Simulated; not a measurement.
# V/AlN/V: the effect of an inserted layer, part 5 of 7

The clean V/AlN/V junction against two with a changed interface. Both electrodes are V bcc(001); the barrier is AlN rock salt(001) (non-polar). In the first transport cell, after relaxation, the nearest pair of electrode and barrier is V–N at 1.99 Å, along the normal, at the lower face and V–N at 1.99 Å, along the normal, at the upper one. Added layers are forced onto the same net, whatever their own spacing. All share a net of side 2.98 Å, which strains the lower electrode by +0.0 % and the barrier by +3.5 %, against typed lattice constants near PBE's. The first steps treat the bulk electrodes alone.

PBE DFT, plane waves, PAW files (the session's first sound run).

So far, transmission at the Fermi level (a spin, zone mean): step 4 (transmission over a wide range of energy, atomic planes in the barrier 4, gap …) 0.00290; step 5 (conductance on a fine mesh, atomic planes in the barrier 4, gap between the …) 0.00287.

**7. The open system: T(E), gap between the electrodes 11.88 Å, lead length [15.2, 14.93] Å**

This step: PBE DFT, plane waves, PAW files; ballistic transmission by layer matching between semi-infinite leads.

System of this step: V/VN layer/AlN/V. The cell holds 32 atoms: 23 V, 5 N and 4 Al. Its edges and angles: a = 2.980 Å, b = 2.980 Å, c = 56.002 Å, α = 90.0°, β = 90.0°, γ = 90.0°. Regions: left electrode, 11 atoms (11 V); barrier, 10 atoms (1 V, 5 N and 4 Al); right electrode, 11 atoms (11 V). Vacuum lies along c.

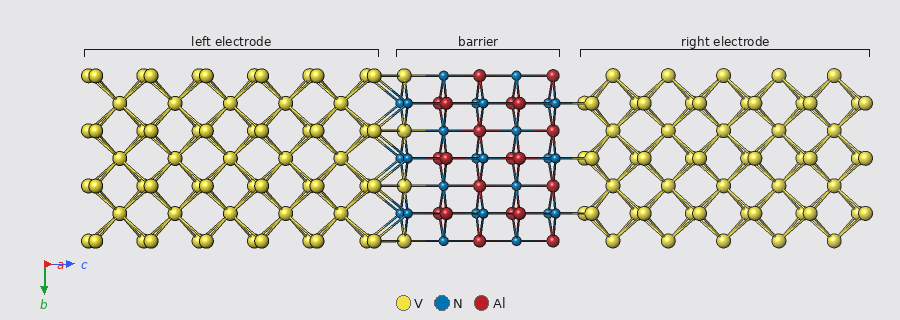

The cell of this step (vanadium yellow, nitrogen blue, aluminium red). 1×3×1 cells are drawn. Some periodic images of atoms are drawn too.

A wide window again for the changed junction, to set beside the clean one.

The input, input.yaml:

```yaml
crystal:
  lattice:
    - [2.98, 0.0, 0.0]
    - [0.0, 2.98, 0.0]
    - [0.0, 0.0, 56.0017316063]
  atoms:
    - { symbol: V, position: [0.0, 0.0, 0.1249961349] }
    - { symbol: V, position: [0.5, 0.5, 0.1519434182] }
    - { symbol: V, position: [0.0, 0.0, 0.1788907015] }
    - { symbol: V, position: [0.5, 0.5, 0.2058379848] }
    - { symbol: V, position: [0.0, 0.0, 0.2327852681] }
    - { symbol: V, position: [0.5, 0.5, 0.2597325514] }
    - { symbol: V, position: [0.0, 0.0, 0.2866798347] }
    - { symbol: V, position: [0.5, 0.5, 0.313627118] }
    - { symbol: V, position: [0.0, 0.0, 0.3405744013] }
    - { symbol: V, position: [0.5, 0.5, 0.3675216846] }
    - { symbol: V, position: [0.0, 0.0, 0.396340956] }
    - { symbol: V, position: [0.5, 0.0, 0.4291499823] }
    - { symbol: "N", position: [0.0, 0.5, 0.429065395] }
    - { symbol: "N", position: [0.5, 0.0, 0.46760348] }
    - { symbol: Al, position: [0.0, 0.5, 0.4666533605] }
    - { symbol: "N", position: [0.0, 0.5, 0.502793176] }
    - { symbol: Al, position: [0.5, 0.0, 0.5026152945] }
    - { symbol: "N", position: [0.5, 0.0, 0.5385109608] }
    - { symbol: Al, position: [0.0, 0.5, 0.5378276043] }
    - { symbol: "N", position: [0.0, 0.5, 0.5730316845] }
    - { symbol: Al, position: [0.5, 0.0, 0.5741576869] }
    - { symbol: V, position: [0.0, 0.5, 0.608423909] }
    - { symbol: V, position: [0.5, 0.0, 0.6324783154] }
    - { symbol: V, position: [0.0, 0.5, 0.6594255987] }
    - { symbol: V, position: [0.5, 0.0, 0.686372882] }
    - { symbol: V, position: [0.0, 0.5, 0.7133201653] }
    - { symbol: V, position: [0.5, 0.0, 0.7402674486] }
    - { symbol: V, position: [0.0, 0.5, 0.7672147319] }
    - { symbol: V, position: [0.5, 0.0, 0.7941620152] }
    - { symbol: V, position: [0.0, 0.5, 0.8211092985] }
    - { symbol: V, position: [0.5, 0.0, 0.8480565818] }
    - { symbol: V, position: [0.0, 0.5, 0.8750038651] }
kpoints:
  mp_grid: { grid: [10, 10, 1] }
scf:
  occupations: { method: fermi_dirac, width: 0.1 }
  max_iter: 150
hamiltonian:
  xc: pbe
output:
  transmission:
    kmesh: [12, 12]
    e_range: [-2.5, 2.5]
    de: 0.1
    leads: [[4, 5], [26, 27]]
  dos: { projected: true, e_range: [-6, 5], de: 0.05 }
  write_potential: true
  write_density: true
  volumetric_format: npy
  elf: true
```

On the command line:

```
$ dft run input.yaml --threads 4 --pin off --max-ram 10240MiB --backend cpu --events-out ev --progress --plain --runs-dir out
```

Numbers of over 12 decimals in the logs are rounded to 6 here.

The program printed:

```text
[...]
Crystal: 32 atoms, lattice volume = 497.318 Å³
Basis set: ecut = 420 eV, 9399 PW (Γ)
Bands: 202, of which v1, the nominal top of the filled ones, is band 168 counted from 1 (167 counted from 0)
Symmetry: 4 space group operations
[...]
k-points: 36 of 100
[...]
SCF iter   1: F=—  HF=-71063.449736 eV  |F-HF|=—  |Δ(HF+E_count)|=         —  Δρ=3.42e-2  dr2=2.03e2  ethr=1.77e-3  ⟨swp⟩=8.4  Hψ=30413  notcnv=0
[...]
SCF iter  12: F=-71062.506344 eV  HF=-71062.506344 eV  |F-HF|=1.18e-8  |Δ(HF+E_count)|=   1.57e-8  Δρ=8.53e-7  dr2=1.86e-8  ethr=2.98e-11  ⟨swp⟩=9.8  Hψ=18692  notcnv=0
SCF 1 converged in 12 iterations: F = -71062.506344 eV  dr2 = 1.86e-8
[...]
transmission: 188 of 1862 steps passed
transmission: 378 of 1862 steps passed
[...]
transmission: 1862 of 1862 steps passed
[...]
SCF converged after 12 iterations
Free energy (F): -71062.506344 eV
[...]
Internal energy: -71061.278342 eV  (E = F + TS)
E sigma→0 (E₀):  -71061.892343 eV
Entropy (-TS):   -1.228002 eV (-38.375 meV/atom)
Fermi energy:    11.469885 eV
[...]
--- Band table (eV; the first three rows and the last of 36) ---
  k-point 0: bands = [... 164 lower, 11.8375, 11.8380, 11.8395, 11.8843, 11.8843, 11.9195, 11.9322, 11.9626, ... 30 higher]
  k-point 1: bands = [... 164 lower, 11.7255, 11.7656, 11.7904, 11.7930, 11.8408, 11.8487, 11.9429, 11.9442, ... 30 higher]
  k-point 2: bands = [... 164 lower, 11.5606, 11.5737, 11.5842, 11.7014, 11.7106, 11.7229, 11.8115, 11.8373, ... 30 higher]
  k-point 35: bands = [... 164 lower, 11.1943, 11.1950, 11.3433, 11.6390, 11.7958, 11.8202, 11.8311, 11.9759, ... 30 higher]
--- Transmission ---
  basis      : 69 plane waves across, 38 finite elements along
  points     : 49, standing for a mesh of 12 x 12
[...]
channels       : 2.381944e0 a spin
[...]
slowest decay  : 0.1289 /Å at (0.4167, 0.2500)
[...]
channels       : 2.381944e0 a spin
[...]
slowest decay  : 0.1285 /Å at (0.4167, 0.2500)
  junction   : crystal 0 to crystal 1, 14.49 to 41.40 Å
    transmission   : 1.164380e-3 a spin
[...]
```

Run time: 6.2 min. Hardware: 4 threads of AMD EPYC 7R13 (Zen 3), shared host; peak memory 4.9 GiB; 24 min of CPU time.

This step gave:

```
free energy                                         : -71062.5063 eV
Fermi energy                                        : 11.47 eV
transmission at the Fermi level (a spin, zone mean) : 0.001164
channels of the lower lead                          : 2.382
channels of the upper lead                          : 2.382
potential step in the lower lead                    : 16.4 meV
potential step in the upper lead                    : 6.4 meV
```

One spin. Transmission, zone mean against energy, zero at the Fermi level:

```tsv
energy (eV)	transmission, zone mean
-2.500	0.0847
-2.000	0.0112
-1.500	8.2e-4
-1.000	0.00174
-0.500	0.00189
0.000	0.00116
0.400	0.00623
0.500	0.00137
1.000	2.9e-4
1.500	2.7e-4
2.000	0.00231
2.500	0.0366
```

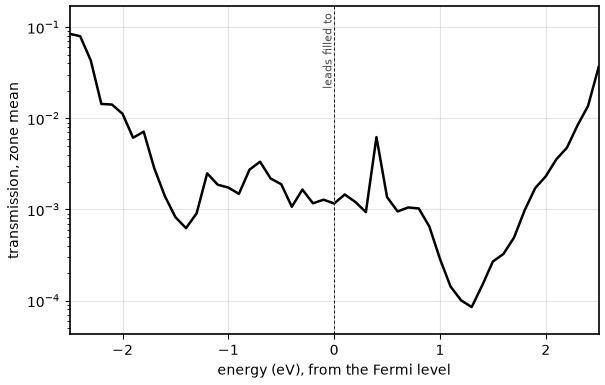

Transmission, zone mean, plotted against energy.

One spin. Table of open channels, zone mean by energy, zero at the Fermi level:

```tsv
energy (eV)	lower lead	upper lead
-2.5000	1.62	1.62
-2.3000	1.83	1.83
-2.0000	1.22	1.22
-1.8000	1.02	1.02
-1.5000	0.771	0.771
-1.3000	1.08	1.08
-1.0000	1.97	1.97
-0.8000	2.30	2.30
-0.5000	2.35	2.35
-0.3000	2.52	2.52
0.0000	2.38	2.38
0.2000	2.08	2.08
0.5000	1.10	1.10
0.7000	1.10	1.07
1.0000	1.04	1.04
1.2000	1.15	1.15
1.5000	1.51	1.51
1.7000	2.07	2.07
2.0000	2.53	2.53
2.2000	2.47	2.47
2.5000	2.08	2.11
```

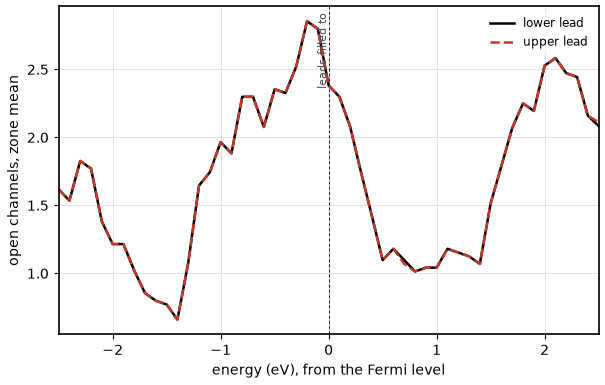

Open channels, zone mean, plotted against energy.

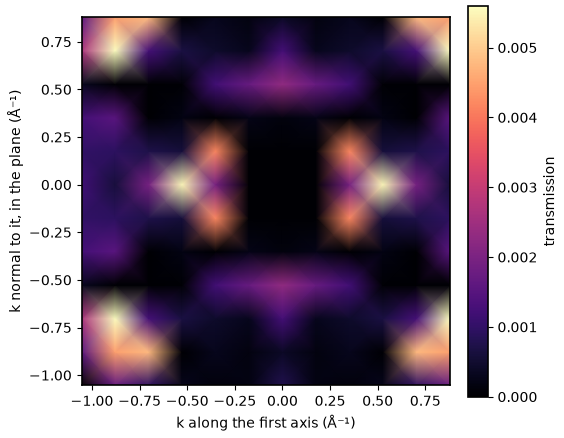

Transmission over k1 and k2. At 0.0000 eV from the Fermi level.

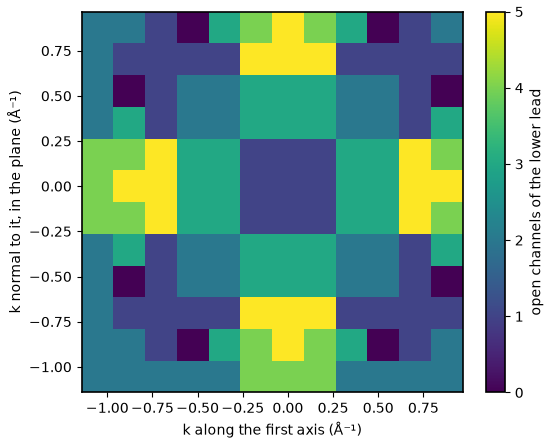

Open channels of the lower lead over k1 and k2. At 0.0000 eV from the Fermi level.

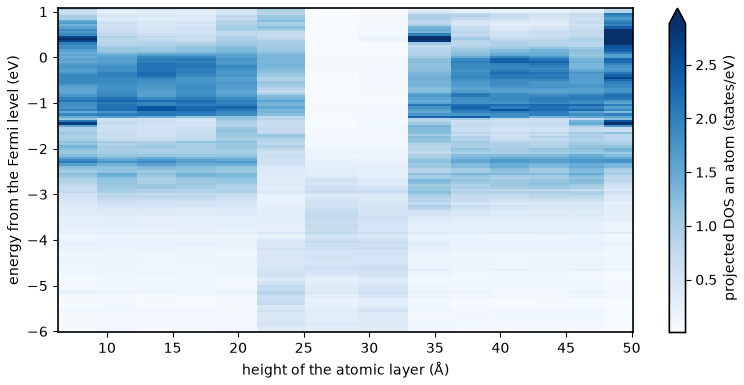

Projected DOS an atom over height of the atomic layer and energy from the Fermi level. Layers: V V V V V V V V V V V VN AlN AlN AlN AlN V V V V V V V V V V V; projections on atoms miss part of the total, and the computed bands can run out at the top of the range; a column is the mean of 2 neighbouring layers, the last of those left over.

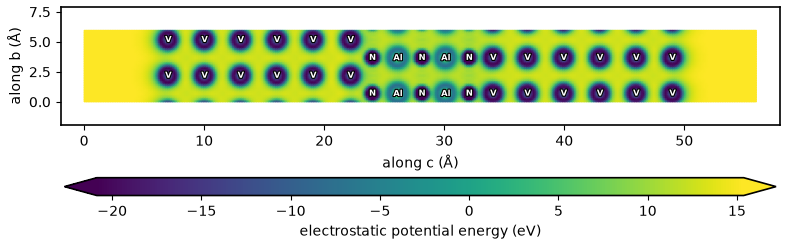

Electrostatic potential energy in the cb plane at fractional x = 0.000, with atoms of V and N and Al within 0.2 Å of it. With pseudopotentials it is smooth inside the atoms' cores, unlike the true potential. The map starts off the cell's origin, so that atoms lie inside it.

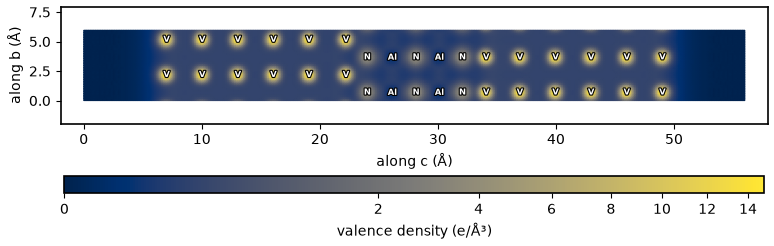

Valence density in the cb plane at fractional x = 0.000, with atoms of V and N and Al within 0.2 Å of it. It is the smooth field of the valence electrons, not physical close to the nuclei. The map starts off the cell's origin, so that atoms lie inside it. The colour scale is stretched toward low values.

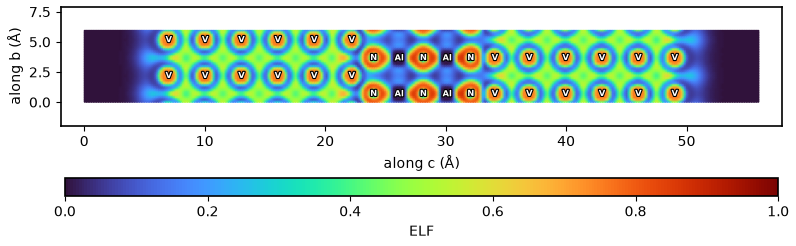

ELF in the cb plane at fractional x = 0.000, with atoms of V and N and Al within 0.2 Å of it. It is the smooth field of the valence electrons, not physical close to the nuclei. The map starts off the cell's origin, so that atoms lie inside it.

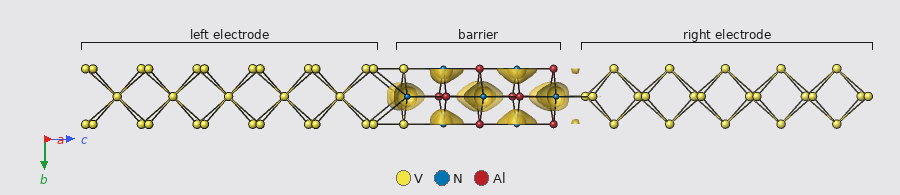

Surface of ELF = 0.78.

At the Fermi level the transmission is 0.0012, as a zone mean for one spin on this coarse mesh. In the worse lead the potential repeats within 16 meV, which the program lets pass.

**8. Conductance on a fine mesh, gap between the electrodes 11.88 Å, lead length [15.2, 14.93] Å**

The conductance of the changed junction, on the mesh and energies of the first conductance run.

Edit input.yaml of step 7 so:

```diff
@@ -47,10 +47,5 @@
   transmission:
-    kmesh: [12, 12]
-    e_range: [-2.5, 2.5]
-    de: 0.1
+    kmesh: [24, 24]
+    e_range: [-0.26, 0.27]
+    de: 0.0375
     leads: [[4, 5], [26, 27]]
-  dos: { projected: true, e_range: [-6, 5], de: 0.05 }
-  write_potential: true
-  write_density: true
-  volumetric_format: npy
-  elf: true
```

The program printed:

```text
[...]
Crystal: 32 atoms, lattice volume = 497.318 Å³
Basis set: ecut = 420 eV, 9399 PW (Γ)
Bands: 202, of which v1, the nominal top of the filled ones, is band 168 counted from 1 (167 counted from 0)
Symmetry: 4 space group operations
[...]
k-points: 36 of 100
[...]
SCF iter   1: F=—  HF=-71063.449736 eV  |F-HF|=—  |Δ(HF+E_count)|=         —  Δρ=3.42e-2  dr2=2.03e2  ethr=1.77e-3  ⟨swp⟩=8.4  Hψ=30413  notcnv=0
[...]
SCF iter  12: F=-71062.506344 eV  HF=-71062.506344 eV  |F-HF|=1.18e-8  |Δ(HF+E_count)|=   1.57e-8  Δρ=8.53e-7  dr2=1.86e-8  ethr=2.98e-11  ⟨swp⟩=9.8  Hψ=18692  notcnv=0
SCF 1 converged in 12 iterations: F = -71062.506344 eV  dr2 = 1.86e-8
[...]
transmission: 644 of 6422 steps passed
transmission: 1290 of 6422 steps passed
[...]
transmission: 6422 of 6422 steps passed
SCF converged after 12 iterations
Free energy (F): -71062.506344 eV
[...]
Internal energy: -71061.278342 eV  (E = F + TS)
E sigma→0 (E₀):  -71061.892343 eV
Entropy (-TS):   -1.228002 eV (-38.375 meV/atom)
Fermi energy:    11.469885 eV
[...]
--- Band table (eV; the first three rows and the last of 36) ---
  k-point 0: bands = [... 164 lower, 11.8375, 11.8380, 11.8395, 11.8843, 11.8843, 11.9195, 11.9322, 11.9626, ... 30 higher]
  k-point 1: bands = [... 164 lower, 11.7255, 11.7656, 11.7904, 11.7930, 11.8408, 11.8487, 11.9429, 11.9442, ... 30 higher]
  k-point 2: bands = [... 164 lower, 11.5606, 11.5737, 11.5842, 11.7014, 11.7106, 11.7229, 11.8115, 11.8373, ... 30 higher]
  k-point 35: bands = [... 164 lower, 11.1943, 11.1950, 11.3433, 11.6390, 11.7958, 11.8202, 11.8311, 11.9759, ... 30 higher]
--- Transmission ---
  basis      : 69 plane waves across, 38 finite elements along
  points     : 169, standing for a mesh of 24 x 24
[...]
filled         : 6.8 meV over the level at which it is neutral
    channels       : 2.484375e0 a spin
[...]
slowest decay  : 0.0541 /Å at (0.2917, 0.5000)
[...]
filled         : 7.4 meV over the level at which it is neutral
    channels       : 2.484375e0 a spin
[...]
slowest decay  : 0.0524 /Å at (0.2917, 0.5000)
  junction   : crystal 0 to crystal 1, 14.49 to 41.40 Å
    transmission   : 1.168878e-3 a spin
    conductance    : 1.1551e12 S/m² at 300 K (1.1593e12 on every other point, 1.2025e12 on every other energy)
    error estimate : 4.1 % from the energy spacing and 176.4 % from band edges of the leads and from resonances (wavevectors taken as independent; lower de), 16.0 % from the k-mesh, 22.7 % from the steps of its leads' Hamiltonians or their offsets (lay more layers), 0.6 % from the distance to neutral
    resistance     : 8.6529e-1 Ω µm² beyond half of each lead's own
```

Elapsed: 11 min, on 4 threads; peak memory 3.8 GiB.

This step gave:

| Property | Result |
| --- | --- |
| transmission at the Fermi level (a spin, zone mean) | 0.001169 |
| channels of the lower lead | 2.484 |
| channels of the upper lead | 2.484 |
| ballistic conductance of the upper lead | 2.19e15 S/m² |
| junction conductance | 1.16e12 S/m² |
| error estimates by source, in the log's order | 4.1, 176.4, 16, 22.7, 0.6 % |
| resistance-area product beyond the leads | 0.8653 Ω um² |

One spin. Table of transmission, zone mean by energy, zero at the Fermi level:

```tsv
energy (eV)	transmission, zone mean
-0.260	0.00143
-0.223	0.00133
-0.185	0.00138
-0.147	0.00146
-0.110	0.00150
-0.072	0.00137
-0.035	0.00145
0.003	0.00117
0.040	0.00134
0.077	0.00159
0.115	0.00116
0.152	0.00132
0.190	0.00137
0.228	0.00140
0.265	0.00153
```

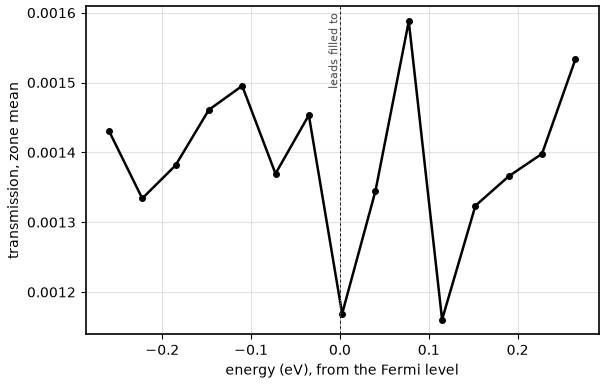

Transmission, zone mean against energy.

One spin. The open channels, zone mean by energy, zero at the Fermi level:

```tsv
energy (eV)	lower lead	upper lead
-0.260	2.67	2.67
-0.223	2.87	2.87
-0.185	2.80	2.80
-0.147	2.79	2.79
-0.110	2.83	2.83
-0.072	2.70	2.71
-0.035	2.59	2.59
0.003	2.48	2.48
0.040	2.39	2.39
0.077	2.33	2.33
0.115	2.19	2.19
0.152	2.10	2.10
0.190	2.03	2.03
0.228	1.95	1.95
0.265	1.86	1.86
```

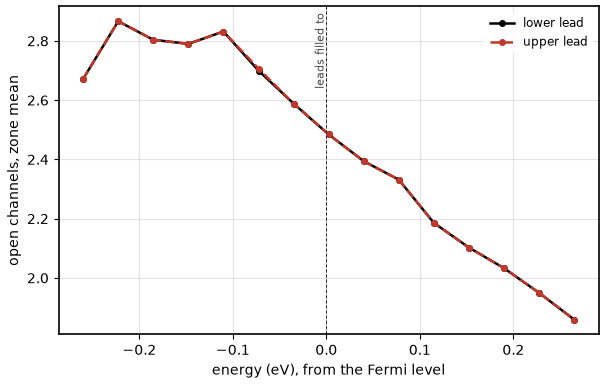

Open channels, zone mean, plotted against energy.

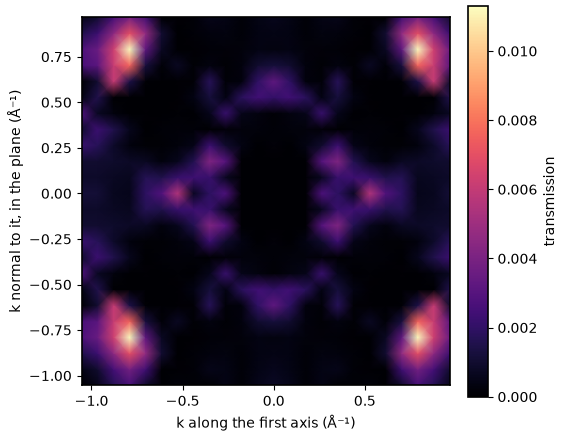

Transmission over k1 and k2. At 0.0025 eV from the Fermi level.

G = 1.2e12 S/m² (1/G = 0.866 Ω µm²). Apart from band edges and resonances, the largest error estimate is 23 %, from the leads' potential steps. For edges and narrow resonances that could lie between the energies solved the program puts 176 %, while dropping every other energy moves G by 4.1 %. In the worse lead the potential repeats within 16 meV, which the program lets pass, though it still puts 23 % of error on the junction's conductance through them.

(Part 5 of 7 ends here.)

[Logs are printed without paths, hosts, clocks, repeated set-up lines and the standing remarks that a program may print on its own settings, such as how far it seeks lower states.]

[Hosts, paths, dates, database ids (printed as entryN), source tags and the programs' standing remarks are cut or masked in the printed files.]
